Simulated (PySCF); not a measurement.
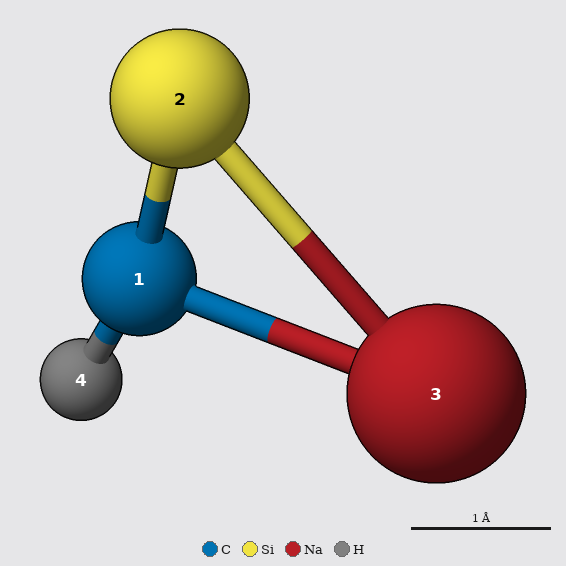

The view is orthographic, and the bar gives the scale. The computed structure is the end point of a PBE-D4/def2-SVP optimisation. No frequency run is at hand to confirm it as a minimum.

Reconstruct the coordinates (Å) as seen: x to the right, y up, z towards the viewer, origin at the mean of the atomic positions.

```xyz
4
CHNaSi
C   -0.51   0.06  -0.23
Si  -0.21   1.37   0.78
Na   1.64  -0.77   0.40
H   -0.93  -0.67  -0.94
```

Time and hardware: the run behind this (4 atoms in its input) took 6.3 min of wall time on 2 threads of Arm Neoverse V1. The host was shared with other jobs, which can slow a run.
